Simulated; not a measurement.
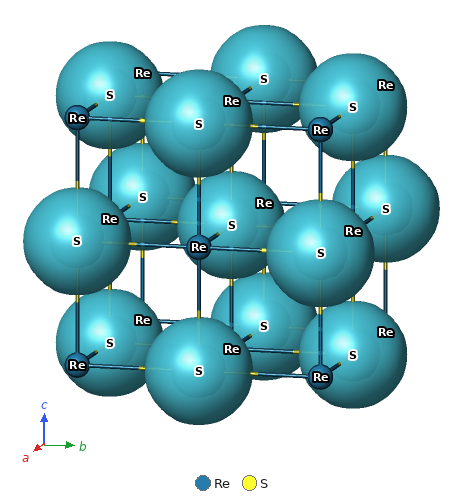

Figure. ReS. Isosurface of the ELF at 0.65 (cyan), seen slightly off an axis. Only the valence region is drawn (cores and ρ < 0.01 e/Å³ removed). Sticks mark near contacts.

Space group Fm-3m (the run itself found P4/mmm); started from the rock salt prototype, which need not be the ambient phase; the program warned that a starting moment wasn't kept; spin-polarised.

All numbers below come from DFT PBE, scalar-relativistic, plane waves, PAW.

Core electrons are frozen (PAW), and the valence fields are smoothed inside the atomic spheres.

```cif
data_structure
_symmetry_space_group_name_H-M 'P 1'
_symmetry_Int_Tables_number 1
_cell_length_a 4.9234
_cell_length_b 4.9234
_cell_length_c 4.9234
_cell_angle_alpha 90.000
_cell_angle_beta 90.000
_cell_angle_gamma 90.000
_cell_volume 119.34
loop_
_atom_site_label
_atom_site_type_symbol
_atom_site_fract_x
_atom_site_fract_y
_atom_site_fract_z
_atom_site_occupancy
Re1 Re 0.00000 0.00000 0.00000 1
Re2 Re 0.00000 0.50000 0.50000 1
S1 S 0.50000 0.00000 0.00000 1
S2 S 0.50000 0.50000 0.50000 1
Re3 Re 0.50000 0.00000 0.50000 1
Re4 Re 0.50000 0.50000 0.00000 1
S3 S 0.00000 0.00000 0.50000 1
S4 S 0.00000 0.50000 0.00000 1
```

Describe the localisation domains.

At this value the surface marks out four regions wrapped around S (the valence shell of each), counted in one cell of 8 atoms. Any copies at cell faces, edges or corners count once. Along the contacts the grid gives the following. Re–S (2.46 Å): the ELF peaks at about 0.85 in the valence shell of S, 0.8 Å from its nucleus, and is about 0.35 at the midpoint.

Timing: a run of the PBE single point behind this (4 atoms in its input) took 60 s (wall time) on one thread of Intel Xeon at 2.5 GHz (Skylake/Cascade Lake), with a peak memory of 0.56 GiB. Launch command: `dft run input.yaml --threads 1 --pin off --max-ram 2560MiB --backend cpu --events-out ev --progress --plain --runs-dir out`. The host was shared, so the time is rough. The program was a development build.
